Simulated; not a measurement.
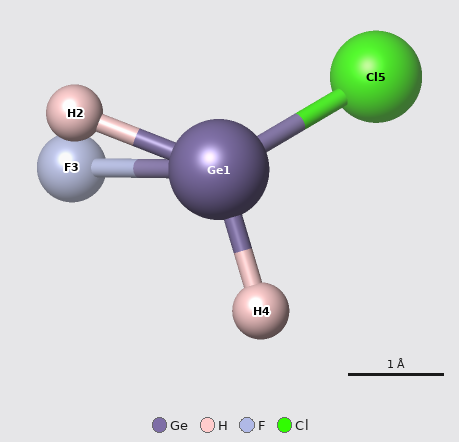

Figure 1. The input geometry (ball-and-stick view, seen at a tilt; atoms are numbered from 1 in the order of the input). Sticks mark near contacts. Bond lengths as drawn: Cl–Ge 2.17 Å, F–Ge 2.04 Å and Ge–H 1.55 to 1.64 Å.

**Molecular dynamics of GeH₂ClF (part 1 of 3)**

System: GeH₂ClF.
Method: RKS B3LYP-D4/def2-TZVP.

It belongs to a series of runs on one base structure; here: dynamics from the highest image of the converged band. Figures and captions count atoms from 1; the log counts them from 0 in places.

Input file:
```yaml
crystal:
  periodic: [false, false, false]
  atoms:
    - { symbol: Ge, position_ang: [-0.267486, 0.056809, 0.344456] }
    - { symbol: H, position_ang: [0.982914, -0.053045, 1.398372] }
    - { symbol: F, position_ang: [1.771077, -0.039088, 0.365831] }
    - { symbol: H, position_ang: [-0.555783, 1.194482, -0.672082] }
    - { symbol: Cl, position_ang: [-0.930321, -1.705857, -0.728577] }
basis:
  gaussian: { orbitals: def2-TZVP }
hamiltonian:
  xc: b3lyp
  dispersion: d4
md:
  timestep: 0.5
  n_steps: 200
  ensemble: nve
  temperature: 300.0
  initial_velocities: maxwell_boltzmann
  seed: 11853
```

Hardware: 4 threads of Arm Neoverse V2, 24 GiB of memory available, shared host.

Command:
```bash
dft run input.yaml --threads 4 --pin off --max-ram 5120MiB --backend cpu --events-out ev --progress --plain --runs-dir out
```

What the program printed:
```
Engine: dft, aarch64-unknown-linux-gnu
Functional definition: B3LYP
  parameter a0 = 0.2
  parameter ax = 0.72
  parameter ac = 0.81
  exchange = (1 - a0 - ax)*slater_x + ax*b88_x + a0*exact_x
  correlation = (1 - ac)*vwn_rpa_c + ac*lyp_c
896 factors; their error is unknown
mean field evaluation 1: about -71789.9954 eV, gradient 4.4e1 eV
mean field evaluation 2: about -71765.5197 eV, gradient 1.3e2 eV
mean field evaluation 4: about -71792.8814 eV, gradient 7.4e0 eV
mean field evaluation 8: about -71793.2212 eV, gradient 1.8e-1 eV
mean field evaluation 16: about -71793.2212 eV, gradient 9.2e-6 eV
mean field -71793.22122139 eV, -2638.3522166930 hartree, gradient 9.2e-6 eV, S^2 0.000000; 0 other end points of the search recorded, 0 dependent functions left out
the calculation of the forces begins
reference -71793.22143962 eV, -2638.3522247127 hartree; 30, 30 occupied and 98, 98 virtual orbitals, 896 factors
md step     0: t =     0.00 fs  T =   300.0 K  F+E_penalty+E_count = -71793.35886729 eV  E_kin = 0.116334 eV  conserved = -71793.24253329 eV  (28 SCF iters)
these checks for a lower state are left out or cut short: starts, cluster_reference, orbital_swaps, neighbouring_geometries, increment
896 factors; their error is unknown
mean field -71793.22093484 eV, -2638.3522061624 hartree, gradient 1.8e-5 eV, S^2 0.000000; 0 other end points of the search recorded, 0 dependent functions left out
the calculation of the forces begins
reference -71793.22115315 eV, -2638.3522141853 hartree; 30, 30 occupied and 98, 98 virtual orbitals, 896 factors
md step     1: t =     0.50 fs  T =   299.7 K  F+E_penalty+E_count = -71793.35876022 eV  E_kin = 0.116237 eV  conserved = -71793.24252339 eV  (31 SCF iters)
[... from here on the SCF iterations and repeated set-up lines of each step are left out, up to the last step ...]
md step     2: t =     1.00 fs  T =   298.8 K  F+E_penalty+E_count = -71793.35838399 eV  E_kin = 0.115884 eV  conserved = -71793.24249971 eV  (30 SCF iters)
md step     3: t =     1.50 fs  T =   298.2 K  F+E_penalty+E_count = -71793.35811291 eV  E_kin = 0.115648 eV  conserved = -71793.24246449 eV  (30 SCF iters)
md step     4: t =     2.00 fs  T =   299.4 K  F+E_penalty+E_count = -71793.35851083 eV  E_kin = 0.116090 eV  conserved = -71793.24242075 eV  (30 SCF iters)
md step     5: t =     2.50 fs  T =   304.1 K  F+E_penalty+E_count = -71793.36028712 eV  E_kin = 0.117916 eV  conserved = -71793.24237116 eV  (30 SCF iters)
md step     6: t =     3.00 fs  T =   314.4 K  F+E_penalty+E_count = -71793.36425429 eV  E_kin = 0.121936 eV  conserved = -71793.24231831 eV  (30 SCF iters)
md step     7: t =     3.50 fs  T =   332.7 K  F+E_penalty+E_count = -71793.37128873 eV  E_kin = 0.129025 eV  conserved = -71793.24226405 eV  (30 SCF iters)
md step     8: t =     4.00 fs  T =   361.3 K  F+E_penalty+E_count = -71793.38229866 eV  E_kin = 0.140088 eV  conserved = -71793.24221025 eV  (30 SCF iters)
md step     9: t =     4.50 fs  T =   402.4 K  F+E_penalty+E_count = -71793.39819659 eV  E_kin = 0.156038 eV  conserved = -71793.24215858 eV  (29 SCF iters, 3 dispersion substeps)
md step    10: t =     5.00 fs  T =   458.4 K  F+E_penalty+E_count = -71793.41987499 eV  E_kin = 0.177764 eV  conserved = -71793.24211089 eV  (30 SCF iters, 3 dispersion substeps)
md step    11: t =     5.50 fs  T =   531.5 K  F+E_penalty+E_count = -71793.44818230 eV  E_kin = 0.206113 eV  conserved = -71793.24206956 eV  (29 SCF iters, 3 dispersion substeps)
md step    12: t =     6.00 fs  T =   623.7 K  F+E_penalty+E_count = -71793.48389296 eV  E_kin = 0.241856 eV  conserved = -71793.24203676 eV  (29 SCF iters, 3 dispersion substeps)
md step    13: t =     6.50 fs  T =   736.6 K  F+E_penalty+E_count = -71793.52767346 eV  E_kin = 0.285658 eV  conserved = -71793.24201552 eV  (29 SCF iters, 3 dispersion substeps)
md step    14: t =     7.00 fs  T =   871.7 K  F+E_penalty+E_count = -71793.58004205 eV  E_kin = 0.338034 eV  conserved = -71793.24200851 eV  (29 SCF iters, 3 dispersion substeps)
md step    15: t =     7.50 fs  T =  1029.7 K  F+E_penalty+E_count = -71793.64133180 eV  E_kin = 0.399315 eV  conserved = -71793.24201714 eV  (31 SCF iters, 3 dispersion substeps)
md step    16: t =     8.00 fs  T =  1211.1 K  F+E_penalty+E_count = -71793.71166865 eV  E_kin = 0.469628 eV  conserved = -71793.24204106 eV  (31 SCF iters, 3 dispersion substeps)
md step    17: t =     8.50 fs  T =  1415.5 K  F+E_penalty+E_count = -71793.79097423 eV  E_kin = 0.548897 eV  conserved = -71793.24207763 eV  (31 SCF iters, 3 dispersion substeps)
md step    18: t =     9.00 fs  T =  1642.4 K  F+E_penalty+E_count = -71793.87899983 eV  E_kin = 0.636878 eV  conserved = -71793.24212166 eV  (28 SCF iters, 3 dispersion substeps)
md step    19: t =     9.50 fs  T =  1890.8 K  F+E_penalty+E_count = -71793.97538883 eV  E_kin = 0.733220 eV  conserved = -71793.24216874 eV  (31 SCF iters, 3 dispersion substeps)
md step    20: t =    10.00 fs  T =  2159.7 K  F+E_penalty+E_count = -71794.07972110 eV  E_kin = 0.837498 eV  conserved = -71793.24222261 eV  (29 SCF iters, 3 dispersion substeps)
md step    21: t =    10.50 fs  T =  2447.7 K  F+E_penalty+E_count = -71794.19145334 eV  E_kin = 0.949156 eV  conserved = -71793.24229693 eV  (30 SCF iters, 3 dispersion substeps)
md step    22: t =    11.00 fs  T =  2752.4 K  F+E_penalty+E_count = -71794.30972677 eV  E_kin = 1.067314 eV  conserved = -71793.24241240 eV  (29 SCF iters, 3 dispersion substeps)
md step    23: t =    11.50 fs  T =  3070.0 K  F+E_penalty+E_count = -71794.43306886 eV  E_kin = 1.190471 eV  conserved = -71793.24259753 eV  (29 SCF iters, 3 dispersion substeps)
md step    24: t =    12.00 fs  T =  3394.1 K  F+E_penalty+E_count = -71794.55903255 eV  E_kin = 1.316162 eV  conserved = -71793.24287075 eV  (29 SCF iters, 3 dispersion substeps)
md step    25: t =    12.50 fs  T =  3715.4 K  F+E_penalty+E_count = -71794.68399447 eV  E_kin = 1.440774 eV  conserved = -71793.24322018 eV  (29 SCF iters, 3 dispersion substeps)
md step    26: t =    13.00 fs  T =  4022.2 K  F+E_penalty+E_count = -71794.80333979 eV  E_kin = 1.559728 eV  conserved = -71793.24361149 eV  (29 SCF iters, 3 dispersion substeps)
md step    27: t =    13.50 fs  T =  4301.4 K  F+E_penalty+E_count = -71794.91198939 eV  E_kin = 1.668001 eV  conserved = -71793.24398840 eV  (29 SCF iters, 3 dispersion substeps)
md step    28: t =    14.00 fs  T =  4541.0 K  F+E_penalty+E_count = -71795.00519554 eV  E_kin = 1.760904 eV  conserved = -71793.24429116 eV  (29 SCF iters, 3 dispersion substeps)
md step    29: t =    14.50 fs  T =  4731.7 K  F+E_penalty+E_count = -71795.07934217 eV  E_kin = 1.834858 eV  conserved = -71793.24448412 eV  (29 SCF iters, 3 dispersion substeps)
md step    30: t =    15.00 fs  T =  4868.5 K  F+E_penalty+E_count = -71795.13244097 eV  E_kin = 1.887890 eV  conserved = -71793.24455088 eV  (29 SCF iters, 3 dispersion substeps)
md step    31: t =    15.50 fs  T =  4950.7 K  F+E_penalty+E_count = -71795.16429433 eV  E_kin = 1.919790 eV  conserved = -71793.24450440 eV  (29 SCF iters, 3 dispersion substeps)
md step    32: t =    16.00 fs  T =  4982.0 K  F+E_penalty+E_count = -71795.17628561 eV  E_kin = 1.931915 eV  conserved = -71793.24437036 eV  (29 SCF iters, 3 dispersion substeps)
md step    33: t =    16.50 fs  T =  4968.7 K  F+E_penalty+E_count = -71795.17095680 eV  E_kin = 1.926774 eV  conserved = -71793.24418264 eV  (29 SCF iters, 3 dispersion substeps)
md step    34: t =    17.00 fs  T =  4919.1 K  F+E_penalty+E_count = -71795.15150542 eV  E_kin = 1.907535 eV  conserved = -71793.24397048 eV  (28 SCF iters, 3 dispersion substeps)
md step    35: t =    17.50 fs  T =  4841.9 K  F+E_penalty+E_count = -71795.12135513 eV  E_kin = 1.877599 eV  conserved = -71793.24375584 eV  (28 SCF iters, 3 dispersion substeps)
md step    36: t =    18.00 fs  T =  4745.8 K  F+E_penalty+E_count = -71795.08387373 eV  E_kin = 1.840318 eV  conserved = -71793.24355553 eV  (28 SCF iters, 3 dispersion substeps)
md step    37: t =    18.50 fs  T =  4638.7 K  F+E_penalty+E_count = -71795.04218596 eV  E_kin = 1.798807 eV  conserved = -71793.24337932 eV  (28 SCF iters, 3 dispersion substeps)
md step    38: t =    19.00 fs  T =  4527.8 K  F+E_penalty+E_count = -71794.99903349 eV  E_kin = 1.755801 eV  conserved = -71793.24323296 eV  (28 SCF iters, 3 dispersion substeps)
md step    39: t =    19.50 fs  T =  4418.8 K  F+E_penalty+E_count = -71794.95666011 eV  E_kin = 1.713542 eV  conserved = -71793.24311861 eV  (28 SCF iters, 3 dispersion substeps)
md step    40: t =    20.00 fs  T =  4316.2 K  F+E_penalty+E_count = -71794.91676276 eV  E_kin = 1.673729 eV  conserved = -71793.24303374 eV  (28 SCF iters, 3 dispersion substeps)
md step    41: t =    20.50 fs  T =  4222.9 K  F+E_penalty+E_count = -71794.88053720 eV  E_kin = 1.637562 eV  conserved = -71793.24297486 eV  (28 SCF iters, 3 dispersion substeps)
md step    42: t =    21.00 fs  T =  4141.1 K  F+E_penalty+E_count = -71794.84876299 eV  E_kin = 1.605823 eV  conserved = -71793.24293965 eV  (28 SCF iters, 3 dispersion substeps)
md step    43: t =    21.50 fs  T =  4071.8 K  F+E_penalty+E_count = -71794.82187077 eV  E_kin = 1.578945 eV  conserved = -71793.24292598 eV  (29 SCF iters, 3 dispersion substeps)
md step    44: t =    22.00 fs  T =  4015.3 K  F+E_penalty+E_count = -71794.79998074 eV  E_kin = 1.557048 eV  conserved = -71793.24293279 eV  (29 SCF iters, 3 dispersion substeps)
md step    45: t =    22.50 fs  T =  3971.2 K  F+E_penalty+E_count = -71794.78292191 eV  E_kin = 1.539963 eV  conserved = -71793.24295916 eV  (29 SCF iters, 3 dispersion substeps)
md step    46: t =    23.00 fs  T =  3938.4 K  F+E_penalty+E_count = -71794.77025136 eV  E_kin = 1.527247 eV  conserved = -71793.24300465 eV  (29 SCF iters, 3 dispersion substeps)
md step    47: t =    23.50 fs  T =  3915.1 K  F+E_penalty+E_count = -71794.76126604 eV  E_kin = 1.518196 eV  conserved = -71793.24306987 eV  (29 SCF iters, 3 dispersion substeps)
md step    48: t =    24.00 fs  T =  3898.7 K  F+E_penalty+E_count = -71794.75498370 eV  E_kin = 1.511827 eV  conserved = -71793.24315654 eV  (29 SCF iters, 3 dispersion substeps)
md step    49: t =    24.50 fs  T =  3885.8 K  F+E_penalty+E_count = -71794.75008697 eV  E_kin = 1.506819 eV  conserved = -71793.24326789 eV  (29 SCF iters, 3 dispersion substeps)
md step    50: t =    25.00 fs  T =  3871.9 K  F+E_penalty+E_count = -71794.74486807 eV  E_kin = 1.501464 eV  conserved = -71793.24340381 eV  (29 SCF iters, 3 dispersion substeps)
md step    51: t =    25.50 fs  T =  3851.9 K  F+E_penalty+E_count = -71794.73726266 eV  E_kin = 1.493700 eV  conserved = -71793.24356283 eV  (29 SCF iters, 3 dispersion substeps)
md step    52: t =    26.00 fs  T =  3819.7 K  F+E_penalty+E_count = -71794.72496158 eV  E_kin = 1.481219 eV  conserved = -71793.24374241 eV  (29 SCF iters, 3 dispersion substeps)
md step    53: t =    26.50 fs  T =  3769.0 K  F+E_penalty+E_count = -71794.70547251 eV  E_kin = 1.461532 eV  conserved = -71793.24394080 eV  (28 SCF iters, 3 dispersion substeps)
md step    54: t =    27.00 fs  T =  3692.6 K  F+E_penalty+E_count = -71794.67608091 eV  E_kin = 1.431930 eV  conserved = -71793.24415126 eV  (28 SCF iters, 3 dispersion substeps)
md step    55: t =    27.50 fs  T =  3583.4 K  F+E_penalty+E_count = -71794.63391649 eV  E_kin = 1.389562 eV  conserved = -71793.24435407 eV  (28 SCF iters, 3 dispersion substeps)
md step    56: t =    28.00 fs  T =  3434.4 K  F+E_penalty+E_count = -71794.57630972 eV  E_kin = 1.331797 eV  conserved = -71793.24451226 eV  (28 SCF iters, 3 dispersion substeps)
md step    57: t =    28.50 fs  T =  3241.2 K  F+E_penalty+E_count = -71794.50143540 eV  E_kin = 1.256864 eV  conserved = -71793.24457171 eV  (28 SCF iters, 3 dispersion substeps)
md step    58: t =    29.00 fs  T =  3003.6 K  F+E_penalty+E_count = -71794.40918812 eV  E_kin = 1.164723 eV  conserved = -71793.24446493 eV  (26 SCF iters, 3 dispersion substeps)
md step    59: t =    29.50 fs  T =  2728.5 K  F+E_penalty+E_count = -71794.30218656 eV  E_kin = 1.058054 eV  conserved = -71793.24413259 eV  (28 SCF iters, 3 dispersion substeps)
md step    60: t =    30.00 fs  T =  2431.8 K  F+E_penalty+E_count = -71794.18658421 eV  E_kin = 0.943021 eV  conserved = -71793.24356323 eV  (28 SCF iters, 3 dispersion substeps)
md step    61: t =    30.50 fs  T =  2138.6 K  F+E_penalty+E_count = -71794.07211956 eV  E_kin = 0.829289 eV  conserved = -71793.24283099 eV  (28 SCF iters, 3 dispersion substeps)
md step    62: t =    31.00 fs  T =  1879.2 K  F+E_penalty+E_count = -71793.97083365 eV  E_kin = 0.728721 eV  conserved = -71793.24211258 eV  (29 SCF iters, 3 dispersion substeps)
md step    63: t =    31.50 fs  T =  1683.1 K  F+E_penalty+E_count = -71793.89429345 eV  E_kin = 0.652656 eV  conserved = -71793.24163762 eV  (29 SCF iters, 3 dispersion substeps)
md step    64: t =    32.00 fs  T =  1569.2 K  F+E_penalty+E_count = -71793.85009822 eV  E_kin = 0.608517 eV  conserved = -71793.24158134 eV  (29 SCF iters, 3 dispersion substeps)
md step    65: t =    32.50 fs  T =  1540.3 K  F+E_penalty+E_count = -71793.83926866 eV  E_kin = 0.597308 eV  conserved = -71793.24196043 eV  (28 SCF iters, 3 dispersion substeps)
md step    66: t =    33.00 fs  T =  1581.8 K  F+E_penalty+E_count = -71793.85600571 eV  E_kin = 0.613387 eV  conserved = -71793.24261825 eV  (28 SCF iters, 3 dispersion substeps)
md step    67: t =    33.50 fs  T =  1667.8 K  F+E_penalty+E_count = -71793.89003321 eV  E_kin = 0.646721 eV  conserved = -71793.24331180 eV  (28 SCF iters, 3 dispersion substeps)
md step    68: t =    34.00 fs  T =  1770.2 K  F+E_penalty+E_count = -71793.93026486 eV  E_kin = 0.686431 eV  conserved = -71793.24383417 eV  (28 SCF iters, 3 dispersion substeps)
md step    69: t =    34.50 fs  T =  1866.8 K  F+E_penalty+E_count = -71793.96801240 eV  E_kin = 0.723926 eV  conserved = -71793.24408682 eV  (28 SCF iters, 3 dispersion substeps)
md step    70: t =    35.00 fs  T =  1945.8 K  F+E_penalty+E_count = -71793.99861668 eV  E_kin = 0.754537 eV  conserved = -71793.24407984 eV  (29 SCF iters, 3 dispersion substeps)
md step    71: t =    35.50 fs  T =  2005.1 K  F+E_penalty+E_count = -71794.02143397 eV  E_kin = 0.777545 eV  conserved = -71793.24388918 eV  (27 SCF iters, 3 dispersion substeps)
md step    72: t =    36.00 fs  T =  2050.6 K  F+E_penalty+E_count = -71794.03877614 eV  E_kin = 0.795168 eV  conserved = -71793.24360773 eV  (27 SCF iters, 3 dispersion substeps)
md step    73: t =    36.50 fs  T =  2091.9 K  F+E_penalty+E_count = -71794.05451990 eV  E_kin = 0.811206 eV  conserved = -71793.24331418 eV  (27 SCF iters, 3 dispersion substeps)
md step    74: t =    37.00 fs  T =  2139.9 K  F+E_penalty+E_count = -71794.07287928 eV  E_kin = 0.829819 eV  conserved = -71793.24305985 eV  (27 SCF iters, 3 dispersion substeps)
md step    75: t =    37.50 fs  T =  2204.1 K  F+E_penalty+E_count = -71794.09756485 eV  E_kin = 0.854694 eV  conserved = -71793.24287079 eV  (27 SCF iters, 3 dispersion substeps)
md step    76: t =    38.00 fs  T =  2291.5 K  F+E_penalty+E_count = -71794.13134655 eV  E_kin = 0.888593 eV  conserved = -71793.24275338 eV  (27 SCF iters, 3 dispersion substeps)
md step    77: t =    38.50 fs  T =  2406.6 K  F+E_penalty+E_count = -71794.17593677 eV  E_kin = 0.933234 eV  conserved = -71793.24270244 eV  (26 SCF iters, 3 dispersion substeps)
md step    78: t =    39.00 fs  T =  2551.3 K  F+E_penalty+E_count = -71794.23205626 eV  E_kin = 0.989348 eV  conserved = -71793.24270783 eV  (27 SCF iters, 3 dispersion substeps)
md step    79: t =    39.50 fs  T =  2725.3 K  F+E_penalty+E_count = -71794.29956823 eV  E_kin = 1.056810 eV  conserved = -71793.24275779 eV  (27 SCF iters, 3 dispersion substeps)
md step    80: t =    40.00 fs  T =  2926.4 K  F+E_penalty+E_count = -71794.37763154 eV  E_kin = 1.134790 eV  conserved = -71793.24284143 eV  (27 SCF iters, 3 dispersion substeps)
md step    81: t =    40.50 fs  T =  3151.0 K  F+E_penalty+E_count = -71794.46485876 eV  E_kin = 1.221910 eV  conserved = -71793.24294850 eV  (27 SCF iters, 3 dispersion substeps)
md step    82: t =    41.00 fs  T =  3394.7 K  F+E_penalty+E_count = -71794.55947245 eV  E_kin = 1.316402 eV  conserved = -71793.24307046 eV  (27 SCF iters, 3 dispersion substeps)
md step    83: t =    41.50 fs  T =  3652.2 K  F+E_penalty+E_count = -71794.65944316 eV  E_kin = 1.416242 eV  conserved = -71793.24320102 eV  (28 SCF iters, 3 dispersion substeps)
md step    84: t =    42.00 fs  T =  3917.9 K  F+E_penalty+E_count = -71794.76260036 eV  E_kin = 1.519265 eV  conserved = -71793.24333524 eV  (27 SCF iters, 3 dispersion substeps)
md step    85: t =    42.50 fs  T =  4186.0 K  F+E_penalty+E_count = -71794.86672129 eV  E_kin = 1.623254 eV  conserved = -71793.24346734 eV  (27 SCF iters, 3 dispersion substeps)
md step    86: t =    43.00 fs  T =  4451.0 K  F+E_penalty+E_count = -71794.96961176 eV  E_kin = 1.726018 eV  conserved = -71793.24359387 eV  (27 SCF iters, 3 dispersion substeps)
md step    87: t =    43.50 fs  T =  4707.4 K  F+E_penalty+E_count = -71795.06916441 eV  E_kin = 1.825452 eV  conserved = -71793.24371290 eV  (27 SCF iters, 3 dispersion substeps)
md step    88: t =    44.00 fs  T =  4950.1 K  F+E_penalty+E_count = -71795.16337832 eV  E_kin = 1.919553 eV  conserved = -71793.24382530 eV  (27 SCF iters, 3 dispersion substeps)
md step    89: t =    44.50 fs  T =  5174.0 K  F+E_penalty+E_count = -71795.25031812 eV  E_kin = 2.006385 eV  conserved = -71793.24393321 eV  (27 SCF iters, 3 dispersion substeps)
md step    90: t =    45.00 fs  T =  5374.2 K  F+E_penalty+E_count = -71795.32803123 eV  E_kin = 2.083990 eV  conserved = -71793.24404098 eV  (28 SCF iters, 3 dispersion substeps)
md step    91: t =    45.50 fs  T =  5545.2 K  F+E_penalty+E_count = -71795.39445961 eV  E_kin = 2.150311 eV  conserved = -71793.24414860 eV  (28 SCF iters, 3 dispersion substeps)
md step    92: t =    46.00 fs  T =  5681.5 K  F+E_penalty+E_count = -71795.44742973 eV  E_kin = 2.203182 eV  conserved = -71793.24424726 eV  (28 SCF iters, 3 dispersion substeps)
md step    93: t =    46.50 fs  T =  5777.7 K  F+E_penalty+E_count = -71795.48478481 eV  E_kin = 2.240466 eV  conserved = -71793.24431904 eV  (28 SCF iters, 3 dispersion substeps)
md step    94: t =    47.00 fs  T =  5828.9 K  F+E_penalty+E_count = -71795.50466709 eV  E_kin = 2.260328 eV  conserved = -71793.24433934 eV  (28 SCF iters, 3 dispersion substeps)
md step    95: t =    47.50 fs  T =  5832.2 K  F+E_penalty+E_count = -71795.50591137 eV  E_kin = 2.261626 eV  conserved = -71793.24428502 eV  (28 SCF iters, 3 dispersion substeps)
md step    96: t =    48.00 fs  T =  5787.5 K  F+E_penalty+E_count = -71795.48841887 eV  E_kin = 2.244269 eV  conserved = -71793.24414990 eV  (26 SCF iters, 3 dispersion substeps)
md step    97: t =    48.50 fs  T =  5697.5 K  F+E_penalty+E_count = -71795.45330969 eV  E_kin = 2.209358 eV  conserved = -71793.24395157 eV  (29 SCF iters, 3 dispersion substeps)
md step    98: t =    49.00 fs  T =  5567.6 K  F+E_penalty+E_count = -71795.40273141 eV  E_kin = 2.158999 eV  conserved = -71793.24373277 eV  (28 SCF iters, 3 dispersion substeps)
md step    99: t =    49.50 fs  T =  5404.6 K  F+E_penalty+E_count = -71795.33932008 eV  E_kin = 2.095779 eV  conserved = -71793.24354114 eV  (28 SCF iters, 3 dispersion substeps)
md step   100: t =    50.00 fs  T =  5214.7 K  F+E_penalty+E_count = -71795.26556209 eV  E_kin = 2.022156 eV  conserved = -71793.24340593 eV  (29 SCF iters, 3 dispersion substeps)
md step   101: t =    50.50 fs  T =  5002.9 K  F+E_penalty+E_count = -71795.18336003 eV  E_kin = 1.940028 eV  conserved = -71793.24333229 eV  (28 SCF iters, 3 dispersion substeps)
md step   102: t =    51.00 fs  T =  4772.4 K  F+E_penalty+E_count = -71795.09393588 eV  E_kin = 1.850639 eV  conserved = -71793.24329675 eV  (28 SCF iters, 3 dispersion substeps)
```

Time and hardware: the B3LYP-D4/def2-TZVP dynamics run behind this (5 atoms in its input) took 3.5 min (wall time) on 4 threads of Arm Neoverse V2. The machine was shared, and the program was a development build.
